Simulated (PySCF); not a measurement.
# Solver options tried on BrIrN, part 2 of 2

PySCF 2.14.0; each run moves one setting of the base script, with the edits that it forces. Earlier steps stand in the parts before.

### 4 Point-group symmetry off

Run 2 changes point-group symmetry: on → off.

The input, input.py:

```python
from pyscf import gto, scf, mcscf, mrpt

mol = gto.M(
    atom='Ir -0.5141 0 -0.3009; N -2.0141 0 0.2353; Br 1.6145 0 0.6934',
    basis='sbkjc',
    ecp={'Ir': 'sbkjc', 'N': 'sbkjc', 'Br': 'sbkjc'},
    charge=0,
    spin=1,
    verbose=4,
)
mf = scf.ROHF(mol)
mf.kernel()
mc = mcscf.CASSCF(mf, 4, 5)
mc.kernel()
mc.analyze()
mrpt.NEVPT(mc).kernel()
mf.dip_moment()
print('orbital energies (hartree):', mf.mo_energy[..., max(0, mol.nelec[1]-3):mol.nelec[0]+3].round(4))
```

On the command line:

```console
$ OMP_NUM_THREADS=1 python input.py
```

Output:

```text
[lines on the frontier levels of each cycle are left out]
[... 7 set-up lines left out, the same as in an earlier log ...]
[INPUT] symmetry False subgroup None
[... 13 set-up lines left out, the same as in an earlier log ...]
******** <class 'pyscf.scf.rohf.ROHF'> ********
method = ROHF
[... 5 set-up lines left out, the same as in an earlier log ...]
diis_space = 8
[... 8 set-up lines left out, the same as in an earlier log ...]
init E= -123.675419210825
cycle= 1 E= -119.385910680085  delta_E= 4.29  |g|= 4.11  |ddm|= 9.86
cycle= 2 E= -116.655608299911  delta_E= 2.73  |g|= 5.07  |ddm|= 13.9

cycle= 3 E= -124.599820695784  delta_E= -7.94  |g|= 2.32  |ddm|= 10.8
cycle= 4 E= -122.954182815465  delta_E= 1.65  |g|= 3.09  |ddm|=  5.1

cycle= 5 E= -126.004813620791  delta_E= -3.05  |g|= 0.335  |ddm|= 5.66
cycle= 6 E= -126.555146447386  delta_E= -0.55  |g|= 0.452  |ddm|=  5.3
cycle= 7 E= -126.620184609721  delta_E= -0.065  |g|= 0.285  |ddm|= 0.263
cycle= 8 E= -126.660279520014  delta_E= -0.0401  |g|= 0.121  |ddm|= 0.336
cycle= 9 E= -126.669498580784  delta_E= -0.00922  |g|= 0.0307  |ddm|= 0.196
cycle= 10 E= -126.670121777212  delta_E= -0.000623  |g|= 0.0089  |ddm|= 0.0607
cycle= 11 E= -126.670213894583  delta_E= -9.21e-05  |g|= 0.00477  |ddm|= 0.0182
cycle= 12 E= -126.670312547896  delta_E= -9.87e-05  |g|= 0.00258  |ddm|= 0.0285
cycle= 13 E= -126.67034059167  delta_E= -2.8e-05  |g|= 0.00103  |ddm|= 0.0153
cycle= 14 E= -126.670346426386  delta_E= -5.83e-06  |g|= 0.000737  |ddm|= 0.00701
cycle= 15 E= -126.670348661051  delta_E= -2.23e-06  |g|= 0.000321  |ddm|= 0.00463
cycle= 16 E= -126.670349175308  delta_E= -5.14e-07  |g|= 0.000168  |ddm|= 0.00229
cycle= 17 E= -126.670349271735  delta_E= -9.64e-08  |g|= 8.89e-05  |ddm|= 0.000938
cycle= 18 E= -126.670349300022  delta_E= -2.83e-08  |g|= 5.27e-05  |ddm|= 0.000398
cycle= 19 E= -126.670349314666  delta_E= -1.46e-08  |g|= 1.73e-05  |ddm|= 0.000454
cycle= 20 E= -126.670349315474  delta_E= -8.07e-10  |g|= 8.53e-06  |ddm|= 7.11e-05
Extra cycle  E= -126.67034931575  delta_E= -2.77e-10  |g|= 7e-06  |ddm|= 2.9e-05
converged SCF energy = -126.67034931575

******** <class 'pyscf.mcscf.mc1step.CASSCF'> ********
CAS (3e+2e, 4o), ncore = 12, nvir = 31
max_cycle_macro = 50
max_cycle_micro = 4
conv_tol = 1e-07
conv_tol_grad = None
orbital rotation max_stepsize = 0.02
orbital rotation threshold for CI restart = 0.01
augmented hessian ah_max_cycle = 30
augmented hessian ah_conv_tol = 1e-12
augmented hessian ah_linear dependence = 1e-14
augmented hessian ah_level shift = 1e-08
augmented hessian ah_start_tol = 2.5
augmented hessian ah_start_cycle = 3
augmented hessian ah_grad_trust_region = 3
kf_trust_region = 3
kf_interval = 4
ci_response_space = 4
ci_grad_trust_region = 3
with_dep4 0
natorb = False
canonicalization = True
sorting_mo_energy = False
ao2mo_level = 2
internal_rotation = False
******** <class 'pyscf.fci.direct_spin1.FCISolver'> ********
max. cycles = 50
conv_tol = 1e-08
davidson only = False
linear dependence = 1e-12
level shift = 0.001
max iter space = 12
nroots = 1
pspace_size = 400
spin = None
CASCI E = -126.671507242435  S^2 = 0.7500000
Set conv_tol_grad to 0.000316228
macro iter   1 ( 21 JK    4 micro), CASSCF E = -126.673434896021  dE = -1.92765359e-03  S^2 = 0.7500000
               |grad[o]|=0.00668  |grad[c]|=0.0104  |ddm|=0.00539  |maxRot[o]|= 0.25
macro iter   2 ( 21 JK    4 micro), CASSCF E = -126.682300386056  dE = -8.86549003e-03  S^2 = 0.7500000
               |grad[o]|=0.0135  |grad[c]|=0.0106  |ddm|=0.027  |maxRot[o]|=0.315
macro iter   3 ( 21 JK    4 micro), CASSCF E = -126.702223222939  dE = -1.99228369e-02  S^2 = 0.7500000
               |grad[o]|=0.0286  |grad[c]|=0.0112  |ddm|=0.0511  |maxRot[o]|=0.314
macro iter   4 ( 21 JK    4 micro), CASSCF E = -126.716006615495  dE = -1.37833926e-02  S^2 = 0.7500000
               |grad[o]|=0.0355  |grad[c]|=0.0117  |ddm|=0.0438  |maxRot[o]|=0.302
macro iter   5 ( 21 JK    4 micro), CASSCF E = -126.724291778262  dE = -8.28516277e-03  S^2 = 0.7500000
               |grad[o]|=0.0255  |grad[c]|=0.0219  |ddm|=0.0504  |maxRot[o]|=0.285
macro iter   6 ( 21 JK    4 micro), CASSCF E = -126.728325005112  dE = -4.03322685e-03  S^2 = 0.7500000
               |grad[o]|=0.0178  |grad[c]|=0.0216  |ddm|=0.0444  |maxRot[o]|=0.176
macro iter   7 ( 20 JK    4 micro), CASSCF E = -126.729549826561  dE = -1.22482145e-03  S^2 = 0.7500000
               |grad[o]|=0.0116  |grad[c]|=0.00808  |ddm|=0.025  |maxRot[o]|=0.144
macro iter   8 ( 20 JK    4 micro), CASSCF E = -126.729824490959  dE = -2.74664398e-04  S^2 = 0.7500000
               |grad[o]|=0.00817  |grad[c]|=0.0108  |ddm|=0.00926  |maxRot[o]|=0.141
macro iter   9 ( 21 JK    4 micro), CASSCF E = -126.730252239737  dE = -4.27748778e-04  S^2 = 0.7500000
               |grad[o]|=0.00645  |grad[c]|=0.00768  |ddm|=0.00543  |maxRot[o]|=0.0722
macro iter  10 ( 20 JK    4 micro), CASSCF E = -126.730425156344  dE = -1.72916607e-04  S^2 = 0.7500000
               |grad[o]|=0.00477  |grad[c]|=0.00386  |ddm|=0.00282  |maxRot[o]|=0.0267
macro iter  11 ( 15 JK    4 micro), CASSCF E = -126.730563693536  dE = -1.38537193e-04  S^2 = 0.7500000
               |grad[o]|=0.00272  |grad[c]|=0.00261  |ddm|=0.00272  |maxRot[o]|=0.0294
macro iter  12 ( 13 JK    4 micro), CASSCF E = -126.730650644869  dE = -8.69513327e-05  S^2 = 0.7500000
               |grad[o]|=0.0018  |grad[c]|=0.000978  |ddm|=0.000832  |maxRot[o]|=0.0347
macro iter  13 (  8 JK    2 micro), CASSCF E = -126.730662333300  dE = -1.16884306e-05  S^2 = 0.7500000
               |grad[o]|=0.000656  |grad[c]|=0.00016  |ddm|=0.000109  |maxRot[o]|=0.015
macro iter  14 (  4 JK    1 micro), CASSCF E = -126.730662619632  dE = -2.86331996e-07  S^2 = 0.7500000
               |grad[o]|=0.000114  |grad[c]|=3.07e-05  |ddm|=3.66e-05  |maxRot[o]|=0.00265
macro iter  15 (  1 JK    1 micro), CASSCF E = -126.730662619663  dE = -3.14201998e-11  S^2 = 0.7500000
               |grad[o]|=2.3e-05  |grad[c]|=4.53e-06  |ddm|=6.56e-06  |maxRot[o]|=    0
1-step CASSCF converged in  15 macro (248 JK  52 micro) steps
CASSCF canonicalization
Density matrix diagonal elements [1.9605808  1.8899419  1.03701321 0.11246409]
CASSCF energy = -126.730662619663
CASCI E = -126.730662619663  E(CI) = -6.84141584663989  S^2 = 0.7500000
Natural occ [1.97096812 1.89152132 1.0266259  0.11088467]
Natural orbital (expansion on meta-Lowdin AOs) in CAS space
               #1        #2        #3        #4
0 Ir 5s          0.01006  -0.00000   0.00769   0.00000
0 Ir 6s         -0.20383  -0.00000   0.54282   0.00000
0 Ir 7s         -0.04911   0.00000   0.03890  -0.00000
0 Ir 8s          0.00465   0.00000  -0.05080  -0.00000
0 Ir 5px         0.00378  -0.00000   0.01084  -0.00000
0 Ir 5py        -0.00000  -0.02650  -0.00000  -0.00364
0 Ir 5pz         0.00875   0.00000   0.00038   0.00000
0 Ir 6px         0.00838   0.00000  -0.07683  -0.00000
0 Ir 6py        -0.00000   0.08789   0.00000   0.00358
0 Ir 6pz        -0.06172  -0.00000  -0.12109   0.00000
0 Ir 7px         0.02887  -0.00000   0.00318   0.00000
0 Ir 7py        -0.00000   0.05111  -0.00000   0.00114
0 Ir 7pz        -0.03356  -0.00000  -0.10085   0.00000
0 Ir 8px         0.00338   0.00000   0.02465  -0.00000
0 Ir 8py        -0.00000  -0.01521  -0.00000  -0.00031
0 Ir 8pz         0.00892  -0.00000   0.01600  -0.00000
0 Ir 5dxy       -0.00000  -0.65032   0.00000   0.66356
0 Ir 5dyz        0.00000   0.18640   0.00000  -0.19471
0 Ir 5dz^2      -0.46452   0.00000   0.39550  -0.00000
0 Ir 5dxz        0.08202   0.00000  -0.02930  -0.00000
0 Ir 5dx2-y2     0.43522  -0.00000  -0.31390   0.00000
0 Ir 6dxy       -0.00000  -0.16774  -0.00000   0.08337
0 Ir 6dyz        0.00000   0.04718   0.00000  -0.02723
0 Ir 6dz^2      -0.09719   0.00000   0.08320  -0.00000
0 Ir 6dxz        0.05262   0.00000   0.03220  -0.00000
0 Ir 6dx2-y2     0.06148  -0.00000  -0.04708   0.00000
0 Ir 7dxy        0.00000  -0.08938  -0.00000   0.00402
0 Ir 7dyz       -0.00000   0.03102   0.00000  -0.00931
0 Ir 7dz^2      -0.03568  -0.00000   0.03523   0.00000
0 Ir 7dxz        0.06228   0.00000   0.06688  -0.00000
0 Ir 7dx2-y2    -0.00023   0.00000  -0.03474   0.00000
1 N 2s          -0.22656   0.00000  -0.10407  -0.00000
1 N 3s          -0.06375   0.00000  -0.03681  -0.00000
1 N 2px          0.28935  -0.00000   0.20790  -0.00000
1 N 2py          0.00000   0.67889   0.00000   0.70367
1 N 2pz         -0.59043  -0.00000  -0.53544  -0.00000
1 N 3px          0.04416   0.00000   0.04800  -0.00000
1 N 3py          0.00000   0.16407   0.00000   0.07665
1 N 3pz         -0.13558  -0.00000  -0.17319   0.00000
2 Br 4s         -0.00014  -0.00000  -0.05278   0.00000
2 Br 5s         -0.00680   0.00000  -0.01410  -0.00000
2 Br 4px         0.02079   0.00000   0.13335  -0.00000
2 Br 4py        -0.00000   0.05776  -0.00000  -0.11096
2 Br 4pz         0.08536  -0.00000   0.00123   0.00000
2 Br 5px         0.01958   0.00000   0.03581  -0.00000
2 Br 5py        -0.00000   0.02479  -0.00000  -0.02493
2 Br 5pz         0.02519   0.00000  -0.01020   0.00000
<mo_coeff-mcscf|mo_coeff-hf>  1      1        0.99981942
<mo_coeff-mcscf|mo_coeff-hf>  2      2        0.99982736
<mo_coeff-mcscf|mo_coeff-hf>  3      3        0.99993891
<mo_coeff-mcscf|mo_coeff-hf>  4      4        0.99991847
<mo_coeff-mcscf|mo_coeff-hf>  5      5        0.99986262
<mo_coeff-mcscf|mo_coeff-hf>  6      6        0.99886843
<mo_coeff-mcscf|mo_coeff-hf>  7      8        0.99923861
<mo_coeff-mcscf|mo_coeff-hf>  8      10       0.87865655
<mo_coeff-mcscf|mo_coeff-hf>  9      11       0.98908856
<mo_coeff-mcscf|mo_coeff-hf>  10     12       0.87817093
<mo_coeff-mcscf|mo_coeff-hf>  11     13       0.98682979
<mo_coeff-mcscf|mo_coeff-hf>  12     14       0.97130475
<mo_coeff-mcscf|mo_coeff-hf>  13     7       -0.87808439
<mo_coeff-mcscf|mo_coeff-hf>  14     9       -0.96439061
<mo_coeff-mcscf|mo_coeff-hf>  15     15       0.99341727
<mo_coeff-mcscf|mo_coeff-hf>  16     16       0.81212363
<mo_coeff-mcscf|mo_coeff-hf>  16     19      -0.49935719
<mo_coeff-mcscf|mo_coeff-hf>  17     17       0.99852709
<mo_coeff-mcscf|mo_coeff-hf>  18     18       0.99664800
<mo_coeff-mcscf|mo_coeff-hf>  19     16       0.53387926
<mo_coeff-mcscf|mo_coeff-hf>  19     19       0.84422998
<mo_coeff-mcscf|mo_coeff-hf>  20     20       0.99824594
<mo_coeff-mcscf|mo_coeff-hf>  21     21       0.99860631
<mo_coeff-mcscf|mo_coeff-hf>  22     22       0.99642571
<mo_coeff-mcscf|mo_coeff-hf>  23     23       0.99951811
<mo_coeff-mcscf|mo_coeff-hf>  24     24       0.99607731
<mo_coeff-mcscf|mo_coeff-hf>  25     25       0.99266989
<mo_coeff-mcscf|mo_coeff-hf>  26     26       0.99841499
<mo_coeff-mcscf|mo_coeff-hf>  27     28       0.97625392
<mo_coeff-mcscf|mo_coeff-hf>  28     27       0.99973800
<mo_coeff-mcscf|mo_coeff-hf>  29     29       0.99955722
<mo_coeff-mcscf|mo_coeff-hf>  30     30       0.99932064
<mo_coeff-mcscf|mo_coeff-hf>  31     31       0.99996237
<mo_coeff-mcscf|mo_coeff-hf>  32     32       0.99942546
<mo_coeff-mcscf|mo_coeff-hf>  33     33       0.99989332
<mo_coeff-mcscf|mo_coeff-hf>  34     34       0.97447786
<mo_coeff-mcscf|mo_coeff-hf>  35     35       0.99929546
<mo_coeff-mcscf|mo_coeff-hf>  36     36       0.99938817
<mo_coeff-mcscf|mo_coeff-hf>  37     37       0.99976543
<mo_coeff-mcscf|mo_coeff-hf>  38     38       0.99997124
<mo_coeff-mcscf|mo_coeff-hf>  39     39       0.99962060
<mo_coeff-mcscf|mo_coeff-hf>  40     40       0.99984297
<mo_coeff-mcscf|mo_coeff-hf>  41     41       0.99984766
<mo_coeff-mcscf|mo_coeff-hf>  42     42       0.99999977
<mo_coeff-mcscf|mo_coeff-hf>  43     43       0.99999903
<mo_coeff-mcscf|mo_coeff-hf>  44     44       0.99999724
<mo_coeff-mcscf|mo_coeff-hf>  45     45       0.99999975
<mo_coeff-mcscf|mo_coeff-hf>  46     46       0.99999969
<mo_coeff-mcscf|mo_coeff-hf>  47     47       1.00000000
** Largest CI components **
  [alpha occ-orbitals] [beta occ-orbitals]            CI coefficient
  [0 1 2]              [0 1]                           0.959348922744
  [0 1 2]              [2 3]                          -0.102189761997
  [0 2 3]              [1 2]                          -0.130449209003
  [0 2 3]              [0 3]                           0.200076470015
 ** Mulliken pop on meta-lowdin orthogonal AOs  **
 ** Mulliken pop  **
pop of  0 Ir 5s           1.99977
pop of  0 Ir 6s           0.86141
pop of  0 Ir 7s           0.01175
pop of  0 Ir 8s           0.00670
pop of  0 Ir 5px          1.99868
pop of  0 Ir 5py          1.99984
pop of  0 Ir 5pz          1.99970
pop of  0 Ir 6px          0.05636
pop of  0 Ir 6py          0.03439
pop of  0 Ir 6pz          0.05417
pop of  0 Ir 7px          0.02438
pop of  0 Ir 7py          0.02329
pop of  0 Ir 7pz          0.02765
pop of  0 Ir 8px          0.00255
pop of  0 Ir 8py          0.00076
pop of  0 Ir 8pz          0.00143
pop of  0 Ir 5dxy         1.01843
pop of  0 Ir 5dyz         1.77292
pop of  0 Ir 5dz^2        1.60553
pop of  0 Ir 5dxz         0.92285
pop of  0 Ir 5dx2-y2      1.42560
pop of  0 Ir 6dxy         0.06910
pop of  0 Ir 6dyz         0.11296
pop of  0 Ir 6dz^2        0.09836
pop of  0 Ir 6dxz         0.05338
pop of  0 Ir 6dx2-y2      0.05728
pop of  0 Ir 7dxy         0.02984
pop of  0 Ir 7dyz         0.03764
pop of  0 Ir 7dz^2        0.03572
pop of  0 Ir 7dxz         0.02713
pop of  0 Ir 7dx2-y2      0.03078
pop of  1 N 2s            1.75731
pop of  1 N 3s            0.04046
pop of  1 N 2px           1.11081
pop of  1 N 2py           0.92920
pop of  1 N 2pz           1.18054
pop of  1 N 3px           0.04419
pop of  1 N 3py           0.05378
pop of  1 N 3pz           0.08915
pop of  2 Br 4s           1.94388
pop of  2 Br 5s           0.01051
pop of  2 Br 4px          1.59969
pop of  2 Br 4py          1.84086
pop of  2 Br 4pz          1.81169
pop of  2 Br 5px          0.03808
pop of  2 Br 5py          0.07939
pop of  2 Br 5pz          0.07007
 ** Mulliken atomic charges  **
charge of    0Ir =      0.59961
charge of    1N =     -0.20546
charge of    2Br =     -0.39416
Mulliken spin population analysis on meta-Lowdin AOs:
 ** Mulliken pop on meta-lowdin orthogonal AOs  **
 ** Mulliken pop  **
pop of  0 Ir 5s           0.00006
pop of  0 Ir 6s           0.28799
pop of  0 Ir 7s           0.00154
pop of  0 Ir 8s           0.00251
pop of  0 Ir 5px          0.00011
pop of  0 Ir 5py         -0.00000
pop of  0 Ir 5pz          0.00000
pop of  0 Ir 6px          0.00575
pop of  0 Ir 6py         -0.00003
pop of  0 Ir 6pz          0.01433
pop of  0 Ir 7px          0.00003
pop of  0 Ir 7py         -0.00001
pop of  0 Ir 7pz          0.00991
pop of  0 Ir 8px          0.00059
pop of  0 Ir 8py         -0.00000
pop of  0 Ir 8pz          0.00025
pop of  0 Ir 5dxy        -0.01417
pop of  0 Ir 5dyz        -0.00118
pop of  0 Ir 5dz^2        0.15828
pop of  0 Ir 5dxz         0.00102
pop of  0 Ir 5dx2-y2      0.10115
pop of  0 Ir 6dxy        -0.00059
pop of  0 Ir 6dyz        -0.00005
pop of  0 Ir 6dz^2        0.00700
pop of  0 Ir 6dxz         0.00107
pop of  0 Ir 6dx2-y2      0.00226
pop of  0 Ir 7dxy        -0.00005
pop of  0 Ir 7dyz        -0.00001
pop of  0 Ir 7dz^2        0.00124
pop of  0 Ir 7dxz         0.00444
pop of  0 Ir 7dx2-y2      0.00117
pop of  1 N 2s            0.01177
pop of  1 N 3s            0.00141
pop of  1 N 2px           0.04397
pop of  1 N 2py           0.01782
pop of  1 N 2pz           0.28665
pop of  1 N 3px           0.00228
pop of  1 N 3py           0.00034
pop of  1 N 3pz           0.02956
pop of  2 Br 4s           0.00271
pop of  2 Br 5s           0.00019
pop of  2 Br 4px          0.01730
pop of  2 Br 4py         -0.00015
pop of  2 Br 4pz          0.00019
pop of  2 Br 5px          0.00125
pop of  2 Br 5py         -0.00002
pop of  2 Br 5pz          0.00012
 ** Mulliken atomic charges  **
charge of    0Ir =     16.41539
charge of    1N =      4.60619
charge of    2Br =      6.97842
spop of 0 Ir 5s         0.00006
spop of 0 Ir 6s         0.28799
spop of 0 Ir 7s         0.00154
spop of 0 Ir 8s         0.00251
spop of 0 Ir 5px        0.00011
spop of 0 Ir 5py       -0.00000
spop of 0 Ir 5pz        0.00000
spop of 0 Ir 6px        0.00575
spop of 0 Ir 6py       -0.00003
spop of 0 Ir 6pz        0.01433
spop of 0 Ir 7px        0.00003
spop of 0 Ir 7py       -0.00001
spop of 0 Ir 7pz        0.00991
spop of 0 Ir 8px        0.00059
spop of 0 Ir 8py       -0.00000
spop of 0 Ir 8pz        0.00025
spop of 0 Ir 5dxy      -0.01417
spop of 0 Ir 5dyz      -0.00118
spop of 0 Ir 5dz^2      0.15828
spop of 0 Ir 5dxz       0.00102
spop of 0 Ir 5dx2-y2    0.10115
spop of 0 Ir 6dxy      -0.00059
spop of 0 Ir 6dyz      -0.00005
spop of 0 Ir 6dz^2      0.00700
spop of 0 Ir 6dxz       0.00107
spop of 0 Ir 6dx2-y2    0.00226
spop of 0 Ir 7dxy      -0.00005
spop of 0 Ir 7dyz      -0.00001
spop of 0 Ir 7dz^2      0.00124
spop of 0 Ir 7dxz       0.00444
spop of 0 Ir 7dx2-y2    0.00117
spop of 1 N 2s          0.01177
spop of 1 N 3s          0.00141
spop of 1 N 2px         0.04397
spop of 1 N 2py         0.01782
spop of 1 N 2pz         0.28665
spop of 1 N 3px         0.00228
spop of 1 N 3py         0.00034
spop of 1 N 3pz         0.02956
spop of 2 Br 4s         0.00271
spop of 2 Br 5s         0.00019
spop of 2 Br 4px        0.01730
spop of 2 Br 4py       -0.00015
spop of 2 Br 4pz        0.00019
spop of 2 Br 5px        0.00125
spop of 2 Br 5py       -0.00002
spop of 2 Br 5pz        0.00012
Mulliken atomic spins:
spin of  0Ir =      0.58461
spin of  1N =      0.39381
spin of  2Br =      0.02158

******** <class 'pyscf.mrpt.nevpt2.NEVPT'> ********
NEVPT2 (3e+2e, 4o), ncore = 12, nvir = 31
root = 0
Natural occ [1.97096812 1.89152132 1.0266259  0.11088467]
Natural orbital (expansion on meta-Lowdin AOs) in CAS space
               #1        #2        #3        #4
0 Ir 5s          0.01006  -0.00000   0.00769   0.00000
0 Ir 6s         -0.20383  -0.00000   0.54282   0.00000
0 Ir 7s         -0.04911   0.00000   0.03890  -0.00000
0 Ir 8s          0.00465   0.00000  -0.05080  -0.00000
0 Ir 5px         0.00378  -0.00000   0.01084  -0.00000
0 Ir 5py        -0.00000  -0.02650  -0.00000  -0.00364
0 Ir 5pz         0.00875   0.00000   0.00038   0.00000
0 Ir 6px         0.00838   0.00000  -0.07683  -0.00000
0 Ir 6py        -0.00000   0.08789   0.00000   0.00358
0 Ir 6pz        -0.06172  -0.00000  -0.12109   0.00000
0 Ir 7px         0.02887  -0.00000   0.00318   0.00000
0 Ir 7py        -0.00000   0.05111  -0.00000   0.00114
0 Ir 7pz        -0.03356  -0.00000  -0.10085   0.00000
0 Ir 8px         0.00338   0.00000   0.02465  -0.00000
0 Ir 8py        -0.00000  -0.01521  -0.00000  -0.00031
0 Ir 8pz         0.00892  -0.00000   0.01600  -0.00000
0 Ir 5dxy       -0.00000  -0.65032   0.00000   0.66356
0 Ir 5dyz        0.00000   0.18640   0.00000  -0.19471
0 Ir 5dz^2      -0.46452   0.00000   0.39550  -0.00000
0 Ir 5dxz        0.08202   0.00000  -0.02930  -0.00000
0 Ir 5dx2-y2     0.43522  -0.00000  -0.31390   0.00000
0 Ir 6dxy       -0.00000  -0.16774  -0.00000   0.08337
0 Ir 6dyz        0.00000   0.04718   0.00000  -0.02723
0 Ir 6dz^2      -0.09719   0.00000   0.08320  -0.00000
0 Ir 6dxz        0.05262   0.00000   0.03220  -0.00000
0 Ir 6dx2-y2     0.06148  -0.00000  -0.04708   0.00000
0 Ir 7dxy        0.00000  -0.08938  -0.00000   0.00402
0 Ir 7dyz       -0.00000   0.03102   0.00000  -0.00931
0 Ir 7dz^2      -0.03568  -0.00000   0.03523   0.00000
0 Ir 7dxz        0.06228   0.00000   0.06688  -0.00000
0 Ir 7dx2-y2    -0.00023   0.00000  -0.03474   0.00000
1 N 2s          -0.22656   0.00000  -0.10407  -0.00000
1 N 3s          -0.06375   0.00000  -0.03681  -0.00000
1 N 2px          0.28935  -0.00000   0.20790  -0.00000
1 N 2py          0.00000   0.67889   0.00000   0.70367
1 N 2pz         -0.59043  -0.00000  -0.53544  -0.00000
1 N 3px          0.04416   0.00000   0.04800  -0.00000
1 N 3py          0.00000   0.16407   0.00000   0.07665
1 N 3pz         -0.13558  -0.00000  -0.17319   0.00000
2 Br 4s         -0.00014  -0.00000  -0.05278   0.00000
2 Br 5s         -0.00680   0.00000  -0.01410  -0.00000
2 Br 4px         0.02079   0.00000   0.13335  -0.00000
2 Br 4py        -0.00000   0.05776  -0.00000  -0.11096
2 Br 4pz         0.08536  -0.00000   0.00123   0.00000
2 Br 5px         0.01958   0.00000   0.03581  -0.00000
2 Br 5py        -0.00000   0.02479  -0.00000  -0.02493
2 Br 5pz         0.02519   0.00000  -0.01020   0.00000
<CAS-nat-orb|mo-hf>  13     7       -0.87032360
<CAS-nat-orb|mo-hf>  14     9       -0.96402461
<CAS-nat-orb|mo-hf>  15     15       0.98311637
<CAS-nat-orb|mo-hf>  16     16       0.81218009
<CAS-nat-orb|mo-hf>  16     19      -0.49898654
Sr    (-1)',   E = -0.01876593206245
Si    (+1)',   E = -0.00055754055826
Sijrs (0)  ,   E = -0.13665773430398
Sijr  (+1) ,   E = -0.01677339943395
Srsi  (-1) ,   E = -0.06432083046342
Srs   (-2) ,   E = -0.01060793534732
Sij   (+2) ,   E = -0.00245453736710
Sir   (0)' ,   E = -0.06539276932091
Nevpt2 Energy = -0.315530678857388
Dipole moment(X, Y, Z, Debye): -0.80382,  0.00000, -2.06881
orbital energies (hartree): [-0.4467 -0.4152 -0.4057 -0.2051  0.0014  0.0169  0.0769]
```

Wall time 13 s (1 thread of Arm Neoverse N1, shared host).

Outcome: E(SCF) = -126.670349 Eh (no change), E(CAS) − E(SCF) = -0.06031 Eh, NEVPT2 = -0.31553 Eh, μ = 2.22 D (of the SCF density).

Natural occupations of the active orbitals: 1.97, 1.89, 1.03, 0.11. 2 lie more than 0.1 from a whole number, so several configurations matter.

### 5 All runs together

What follows sums up all 2 parts.

```csv
run,E(SCF) (hartree),from base (eV),cycles,SCF dipole (D),after the SCF
base,-126.670349,0,20,2.22,"NEVPT2 correlation -10.227 eV (from the SCF energy, the CASSCF gain included)"
DIIS space 4,-126.670349,0.0000,24,2.22,"NEVPT2 correlation -10.227 eV (from the SCF energy, the CASSCF gain included)"
point-group symmetry off,-126.670349,0.0000,20,2.22,"NEVPT2 correlation -10.227 eV (from the SCF energy, the CASSCF gain included)"
```

Wall time on 1 thread of Arm Neoverse N1, shared host, start-up included: base 14 s; DIIS space 4 13 s; point-group symmetry off 13 s.

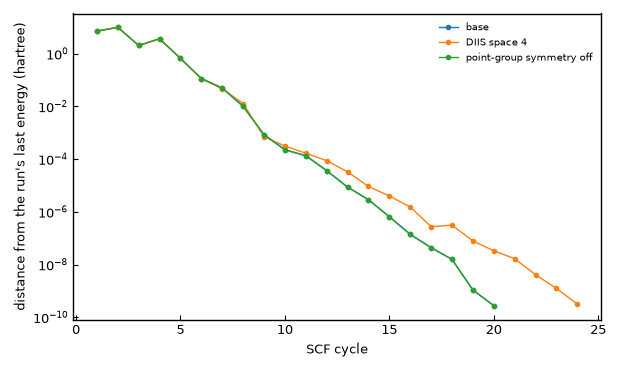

How each run approaches its own final energy.

In words: With DIIS space 4 or point-group symmetry off the SCF ends at the base energy. The base needs 20 cycles and the run with DIIS space 4 needs 24.
